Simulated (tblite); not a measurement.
**Geometry relaxation of C4H10OPSi (part 1 of 4)**

The run: geometry relaxation of C4H10OPSi, multiplicity 2. Method and program: GFN2-xTB geometry optimisation, gas phase (tblite 0.8.0).

It belongs to a series of runs on one base structure; here: H added to sp2 C.

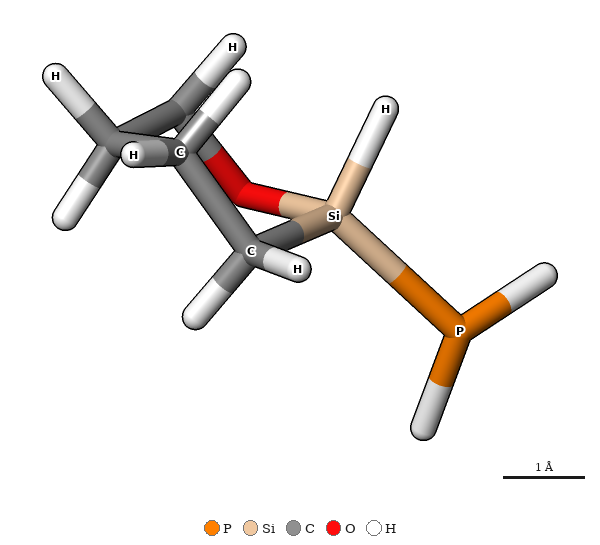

*The starting structure (stick view, seen at a tilt).*

## Summary

| quantity | value |
| --- | --- |
| outcome | converged |
| total energy | −597.3867 eV |
| hardware | 1 CPU thread, shared host |
| wall time | 1.6 s |
| peak memory | 0.18 GiB |

## Input
```
{"job": {"kind": "relax", "xc": "GFN2-xTB", "basis": "xTB"}, "charge": 0, "multiplicity": 2}
P      3.079400    -0.721400    -0.213800
Si     1.039500    -0.169700     0.309300
C     -0.263900    -0.950300    -0.771000
C     -1.571700    -0.528200    -0.094100
C     -1.613100     0.976800    -0.164200
C     -0.605000     1.641600     0.735700
O      0.713400     1.521700     0.249100
H      3.911400    -0.566700     0.979100
H      3.616500    -0.056100    -1.369200
H      0.790000    -0.564100     1.730300
H     -0.261800    -0.423400    -1.750500
H     -0.176100    -2.039900    -0.851700
H     -1.418600    -0.773300     1.005600
H     -2.448900    -1.025500    -0.516600
H     -1.547800     1.347300    -1.215900
H     -2.623400     1.267600     0.232100
H     -0.627100     1.075500     1.695700
```

The first line tells a small driver script what to run in tblite; the rest is the geometry in Å.

Launched with:
```bash
OMP_NUM_THREADS=1 python <driver script> task.json out
```

## Output
```
step      E/eV     max force
  0    -595.50726    2.633
  1    -595.93197    1.461
  2    -596.23696    1.387
  3    -596.45984    1.718
  4    -596.69593    1.197
  5    -596.75753    0.874
  6    -596.81159    0.464
  7    -596.84440    0.490
  8    -596.86909    0.419
  9    -596.88988    0.414
 10    -596.91039    0.358
 11    -596.93857    0.450
 12    -596.97989    0.463
 13    -597.02206    0.412
 14    -597.04816    0.348
 15    -597.06709    0.322
 16    -597.08365    0.287
 17    -597.09653    0.264
 18    -597.10716    0.251
 19    -597.11489    0.411
 20    -597.12666    0.313
 21    -597.14173    0.292
 22    -597.17023    0.260
 23    -597.17735    0.230
 24    -597.18707    0.214
 25    -597.19588    0.306
 26    -597.20505    0.294
 27    -597.21331    0.183
 28    -597.21782    0.176
 29    -597.22389    0.179
 30    -597.23055    0.240
 31    -597.23806    0.190
 32    -597.24319    0.187
 33    -597.24760    0.170
 34    -597.25181    0.155
 35    -597.25787    0.152
 36    -597.26335    0.166
 37    -597.26749    0.187
 38    -597.27131    0.141
 39    -597.27493    0.148
 40    -597.27851    0.161
 41    -597.28156    0.241
 42    -597.28543    0.171
 43    -597.28953    0.114
 44    -597.29203    0.121
 45    -597.29542    0.144
 46    -597.29794    0.131
 47    -597.30017    0.101
 48    -597.30190    0.102
 49    -597.30323    0.140
 50    -597.30451    0.123
 51    -597.30559    0.086
 52    -597.30654    0.070
 53    -597.30696    0.059
 54    -597.30755    0.047
 55    -597.30794    0.041
 56    -597.30840    0.046
 57    -597.30883    0.048
 58    -597.30926    0.044
 59    -597.30960    0.043
 60    -597.30987    0.048
 61    -597.31006    0.034
 62    -597.31020    0.025
 63    -597.31028    0.025
 64    -597.31036    0.022
 65    -597.31048    0.030
 66    -597.31062    0.035
 67    -597.31075    0.026
 68    -597.31083    0.018
 69    -597.31089    0.016
 70    -597.31095    0.020
 71    -597.31103    0.026
 72    -597.31112    0.024
 73    -597.31118    0.020
 74    -597.31124    0.021
 75    -597.31132    0.027
 76    -597.31144    0.027
 77    -597.31157    0.026
 78    -597.31169    0.029
 79    -597.31180    0.027
 80    -597.31191    0.032
 81    -597.31204    0.027
 82    -597.31218    0.029
 83    -597.31234    0.039
 84    -597.31256    0.036
 85    -597.31279    0.034
 86    -597.31297    0.028
 87    -597.31308    0.027
 88    -597.31317    0.023
 89    -597.31332    0.035
 90    -597.31356    0.038
 91    -597.31379    0.031
 92    -597.31393    0.027
 93    -597.31402    0.024
 94    -597.31414    0.032
 95    -597.31430    0.028
 96    -597.31450    0.024
 97    -597.31463    0.020
 98    -597.31472    0.023
 99    -597.31479    0.026
100    -597.31489    0.029
101    -597.31503    0.033
102    -597.31523    0.047
103    -597.31544    0.058
104    -597.31565    0.052
105    -597.31580    0.029
106    -597.31599    0.044
107    -597.31614    0.051
108    -597.31636    0.040
109    -597.31651    0.032
110    -597.31663    0.028
111    -597.31676    0.034
112    -597.31691    0.038
113    -597.31706    0.031
114    -597.31717    0.032
115    -597.31729    0.028
116    -597.31742    0.046
117    -597.31723    0.102
118    -597.31762    0.037
119    -597.31769    0.023
120    -597.31781    0.022
121    -597.31787    0.024
122    -597.31803    0.024
123    -597.31812    0.017
124    -597.31819    0.018
125    -597.31827    0.021
126    -597.31836    0.024
127    -597.31848    0.026
128    -597.31859    0.024
129    -597.31873    0.025
130    -597.31889    0.035
131    -597.31911    0.038
132    -597.31921    0.120
133    -597.31963    0.046
134    -597.32001    0.033
135    -597.32076    0.066
136    -597.32131    0.101
137    -597.32242    0.082
138    -597.32268    0.256
139    -597.32500    0.115
140    -597.32653    0.070
141    -597.32650    0.359
142    -597.32890    0.085
143    -597.33003    0.066
144    -597.33092    0.322
145    -597.33308    0.106
146    -597.33499    0.080
147    -597.33625    0.507
148    -597.33984    0.092
149    -597.34176    0.092
150    -597.33457    0.669
151    -597.34381    0.100
152    -597.34497    0.110
153    -597.34244    0.537
154    -597.34855    0.089
155    -597.35019    0.091
156    -597.35205    0.357
157    -597.35641    0.080
158    -597.35843    0.085
159    -597.36245    0.233
160    -597.36582    0.101
161    -597.36942    0.122
162    -597.37398    0.236
163    -597.37667    0.096
164    -597.37821    0.094
165    -597.37943    0.183
166    -597.38098    0.150
167    -597.38179    0.055
168    -597.38258    0.055
169    -597.38322    0.054
170    -597.38349    0.046
171    -597.38366    0.030
172    -597.38375    0.026
173    -597.38382    0.025
174    -597.38387    0.026
175    -597.38392    0.025
176    -597.38396    0.025
177    -597.38400    0.022
178    -597.38404    0.021
179    -597.38409    0.018
180    -597.38417    0.020
181    -597.38428    0.021
182    -597.38438    0.023
183    -597.38448    0.022
184    -597.38457    0.021
185    -597.38466    0.027
186    -597.38476    0.026
187    -597.38484    0.014
188    -597.38490    0.014
189    -597.38495    0.019
190    -597.38504    0.030
191    -597.38516    0.033
192    -597.38532    0.025
193    -597.38549    0.026
194    -597.38565    0.028
195    -597.38585    0.037
196    -597.38604    0.043
197    -597.38626    0.038
198    -597.38642    0.026
199    -597.38654    0.022
200    -597.38658    0.018
201    -597.38663    0.015
202    -597.38665    0.010
203    -597.38667    0.009
```

## Trajectory as extended XYZ (Å, eV, eV/Å), 47 of the 204 frames kept, from step=0 to step=203
```
17
Properties=species:S:1:pos:R:3:forces:R:3 step=0 energy=-595.50726
P     3.0794   -0.7214   -0.2138    1.1990  -1.3940  -0.2170
Si    1.0395   -0.1697    0.3093    0.6310   2.2350   0.6560
C    -0.2639   -0.9503   -0.7710   -0.5550   0.0840  -0.6060
C    -1.5717   -0.5282   -0.0941    1.3440  -0.6760   1.1360
C    -1.6131    0.9768   -0.1642   -1.8990   1.8200  -0.1280
C    -0.6050    1.6416    0.7357    0.9790  -2.1830  -0.3610
O     0.7134    1.5217    0.2491   -0.6860  -1.4430   0.4970
H     3.9114   -0.5667    0.9791   -0.6900   0.6730  -1.4210
H     3.6165   -0.0561   -1.3692   -0.2060   0.1930   1.4150
H     0.7900   -0.5641    1.7303    0.3530  -0.0560  -0.3630
H    -0.2618   -0.4234   -1.7505    0.1630  -0.9050   0.2470
H    -0.1761   -2.0399   -0.8517   -0.0580   0.3760  -0.2840
H    -1.4186   -0.7733    1.0056   -0.9440  -0.1520  -1.1000
H    -2.4489   -1.0255   -0.5166    0.1020   0.2370   0.1630
H    -1.5478    1.3473   -1.2159    0.0720  -0.2610   0.7360
H    -2.6234    1.2676    0.2321    0.5870   0.0830  -0.3930
H    -0.6271    1.0755    1.6957   -0.3930   1.3690   0.0220
17
Properties=species:S:1:pos:R:3:forces:R:3 step=4 energy=-596.69593
P     3.1441   -0.9284   -0.2559   -0.0480  -0.3960  -0.3000
Si    1.1550   -0.1096    0.3198   -0.1920  -0.9100  -0.4870
C    -0.2368   -0.9203   -0.7539    0.1850  -0.0230  -0.0400
C    -1.5349   -0.5173   -0.0827   -0.2780  -0.0660  -0.0180
C    -1.6815    1.0174   -0.1532    0.0920  -0.5760  -0.0380
C    -0.5974    1.4845    0.7056    0.0240   0.9990   0.6590
O     0.6865    1.4560    0.2663    0.1540   0.2030  -0.0670
H     3.8508   -0.4551    0.8178    0.0800   0.3030  -0.0020
H     3.6029   -0.0103   -1.1824   -0.0610   0.1520   0.2810
H     0.8465   -0.5703    1.6880    0.3310  -0.0720   0.0560
H    -0.2468   -0.5163   -1.7667    0.1410   0.0630  -0.0700
H    -0.1779   -2.0000   -0.8806    0.0950  -0.0350   0.2610
H    -1.5162   -0.8142    0.9617    0.0140  -0.0580   0.2530
H    -2.4155   -0.9911   -0.4932   -0.2250  -0.1930  -0.5200
H    -1.5458    1.3413   -1.1761   -0.0560   0.1480  -0.2260
H    -2.6521    1.3180    0.2241   -0.0980   0.1280   0.0460
H    -0.6879    1.2278    1.7516   -0.1580   0.3340   0.2120
17
Properties=species:S:1:pos:R:3:forces:R:3 step=9 energy=-596.88988
P     3.1694   -0.9932   -0.2857   -0.1300   0.2470   0.0210
Si    1.1473   -0.1781    0.2770    0.0460   0.0040   0.1400
C    -0.2525   -0.9363   -0.7648    0.0950  -0.0640   0.0660
C    -1.5573   -0.5340   -0.0882    0.0150   0.1640  -0.0960
C    -1.6716    1.0117   -0.1351   -0.0040  -0.0420   0.0040
C    -0.5988    1.5640    0.7353    0.0010  -0.3170  -0.0440
O     0.6873    1.4176    0.2907    0.0090  -0.0740   0.1260
H     3.8314   -0.4063    0.7702   -0.0270  -0.0500   0.1220
H     3.5822    0.0217   -1.1148   -0.0580   0.0760  -0.1830
H     0.9263   -0.5905    1.6787    0.1710  -0.1560   0.0010
H    -0.2230   -0.5276   -1.7784   -0.0830  -0.1220   0.0170
H    -0.1620   -2.0149   -0.8423   -0.0850  -0.1310  -0.0030
H    -1.5405   -0.8365    0.9660   -0.0980  -0.0880  -0.2080
H    -2.4232   -1.0050   -0.5694    0.1010   0.1690   0.0120
H    -1.5542    1.3477   -1.1678    0.0610  -0.0080   0.0610
H    -2.6486    1.3326    0.2215   -0.0310  -0.0030   0.0850
H    -0.7192    1.3392    1.7971    0.0180   0.3950  -0.1220
17
Properties=species:S:1:pos:R:3:forces:R:3 step=13 energy=-597.02206
P     3.1649   -0.9459   -0.3133    0.1400  -0.0330  -0.2070
Si    1.1399   -0.2547    0.2857    0.0490  -0.0970   0.1440
C    -0.2607   -0.9956   -0.7625    0.2070   0.0870   0.0970
C    -1.5674   -0.5276   -0.1330    0.0470  -0.3080   0.0340
C    -1.6626    1.0139   -0.1074    0.0120  -0.2470  -0.0840
C    -0.5944    1.5669    0.7413    0.0450   0.1770   0.3690
O     0.6956    1.3228    0.3863    0.1070   0.3070  -0.0200
H     3.7910   -0.3770    0.7686    0.0380   0.0320   0.1010
H     3.5251    0.0967   -1.1251    0.0050   0.1400  -0.1530
H     1.1078   -0.6986    1.6797   -0.1610  -0.2620   0.2020
H    -0.2206   -0.5965   -1.7812    0.0750  -0.2850   0.0030
H    -0.1832   -2.0876   -0.7865   -0.2360   0.2420  -0.1390
H    -1.6120   -0.9016    0.8872   -0.1230  -0.0420   0.1590
H    -2.4025   -0.9538   -0.6852   -0.2260   0.1000  -0.0630
H    -1.5400    1.3540   -1.1315    0.0370   0.1510  -0.2370
H    -2.6374    1.3371    0.2511   -0.0300  -0.0420   0.0730
H    -0.7507    1.6594    1.8160    0.0140   0.0810  -0.2780
17
Properties=species:S:1:pos:R:3:forces:R:3 step=18 energy=-597.10716
P     3.1938   -0.8988   -0.3648   -0.1440   0.0910  -0.0110
Si    1.1514   -0.2981    0.3386   -0.0300  -0.1040  -0.0670
C    -0.2534   -1.0224   -0.7394   -0.0340  -0.0540   0.0450
C    -1.5803   -0.5509   -0.1540   -0.0030   0.1670  -0.0240
C    -1.6403    0.9971   -0.0951    0.0050  -0.0110   0.0190
C    -0.5832    1.5758    0.7603    0.0920  -0.0180  -0.2330
O     0.7175    1.2951    0.4686    0.0590  -0.1660   0.1330
H     3.7718   -0.3574    0.7683    0.1100   0.0520  -0.1620
H     3.4874    0.1841   -1.1668    0.0100   0.0830   0.0910
H     1.1770   -0.8348    1.7167   -0.2240  -0.0410  -0.0910
H    -0.1900   -0.6971   -1.7821    0.1070   0.1130   0.0920
H    -0.2413   -2.1086   -0.7747    0.0540  -0.1100   0.1090
H    -1.6922   -0.9567    0.8563   -0.0590   0.0590  -0.0970
H    -2.4199   -0.8984   -0.7675    0.0880  -0.0100   0.1020
H    -1.5242    1.3733   -1.1208    0.0060  -0.0880   0.0620
H    -2.6147    1.3133    0.2757   -0.0180   0.0070   0.0050
H    -0.7665    1.8966    1.7709   -0.0190   0.0290   0.0270
17
Properties=species:S:1:pos:R:3:forces:R:3 step=22 energy=-597.17023
P     3.1828   -0.8317   -0.4194    0.0470  -0.0420  -0.0070
Si    1.1422   -0.3696    0.3691   -0.0020   0.0160   0.1030
C    -0.2626   -1.0644   -0.7100    0.1140  -0.0420  -0.0290
C    -1.5896   -0.5414   -0.1697    0.1380  -0.2120   0.0590
C    -1.6139    0.9920   -0.0795   -0.0060   0.1070  -0.0700
C    -0.5452    1.6100    0.7395   -0.0060  -0.1600   0.2050
O     0.7505    1.2152    0.5889   -0.2390   0.0010   0.0220
H     3.8021   -0.3221    0.7028    0.0460   0.0120  -0.0460
H     3.4588    0.2926   -1.1674   -0.1200   0.1070   0.0340
H     1.1297   -0.9675    1.7147   -0.0740  -0.0910  -0.0030
H    -0.1186   -0.7388   -1.7453   -0.1210   0.0000   0.0440
H    -0.2727   -2.1543   -0.7254   -0.0070   0.0370   0.0180
H    -1.7762   -0.9739    0.8144    0.0960   0.0470   0.1160
H    -2.4154   -0.8619   -0.8074   -0.0180   0.0300  -0.1120
H    -1.5138    1.3615   -1.1030   -0.0290   0.0580  -0.1950
H    -2.5922    1.2937    0.2948    0.0560   0.1640   0.0390
H    -0.7729    2.0726    1.6930    0.1280  -0.0310  -0.1780
17
Properties=species:S:1:pos:R:3:forces:R:3 step=26 energy=-597.20505
P     3.1819   -0.7786   -0.4637   -0.0270   0.0590   0.0100
Si    1.1446   -0.4196    0.4168    0.0300  -0.0650  -0.0460
C    -0.2484   -1.1000   -0.6842   -0.1800   0.0790   0.0370
C    -1.5815   -0.5533   -0.1771   -0.1590   0.2470  -0.0120
C    -1.5961    0.9938   -0.0861    0.0060  -0.1030  -0.0040
C    -0.5343    1.5880    0.7534   -0.0560   0.0260   0.0720
O     0.7458    1.1521    0.6807    0.0070  -0.0360   0.0230
H     3.8347   -0.2949    0.6486    0.0470  -0.0090   0.0320
H     3.4045    0.3967   -1.1637   -0.1910  -0.0090   0.0830
H     1.0811   -1.0968    1.7208    0.0600  -0.0430   0.0340
H    -0.0931   -0.7783   -1.7148   -0.0540  -0.0140  -0.0720
H    -0.2996   -2.1863   -0.6898    0.0910  -0.0310  -0.0180
H    -1.8184   -0.9803    0.8026    0.1430   0.0700  -0.0400
H    -2.4033   -0.8237   -0.8530    0.1660  -0.1110   0.0520
H    -1.5097    1.3643   -1.1222    0.0000  -0.0110   0.1420
H    -2.5613    1.3134    0.3152    0.0430   0.0390  -0.1370
H    -0.7539    2.2155    1.6066    0.0740  -0.0890  -0.1560
17
Properties=species:S:1:pos:R:3:forces:R:3 step=31 energy=-597.23806
P     3.1751   -0.7417   -0.4805    0.0180   0.0280   0.0520
Si    1.1419   -0.4744    0.4378    0.0180   0.0820   0.0880
C    -0.2607   -1.1044   -0.6743    0.1460  -0.0560  -0.1080
C    -1.5866   -0.5363   -0.1817    0.0910  -0.1650   0.0220
C    -1.5884    0.9943   -0.0887    0.0150   0.1320  -0.0300
C    -0.5258    1.5597    0.7681    0.0410   0.0540   0.0490
O     0.7444    1.0906    0.7468   -0.0430  -0.0480   0.0280
H     3.8689   -0.2798    0.6238   -0.0740  -0.0160  -0.0400
H     3.2885    0.4751   -1.1288   -0.1000   0.0130   0.0540
H     1.0825   -1.1925    1.7270    0.0640   0.0100  -0.0720
H    -0.1093   -0.8087   -1.7128    0.0450   0.0670  -0.0630
H    -0.2952   -2.1931   -0.6719   -0.1040  -0.0040   0.0070
H    -1.8018   -0.9563    0.7990   -0.0870  -0.0280   0.1080
H    -2.3707   -0.8421   -0.8747   -0.1770  -0.0080   0.0690
H    -1.4972    1.3732   -1.1150    0.1240   0.0530  -0.1070
H    -2.5488    1.3529    0.2862   -0.0320  -0.0720   0.0150
H    -0.7238    2.2957    1.5298    0.0540  -0.0410  -0.0730
```

Hardware used: one thread of Arm Neoverse V1. The machine was shared with other jobs.
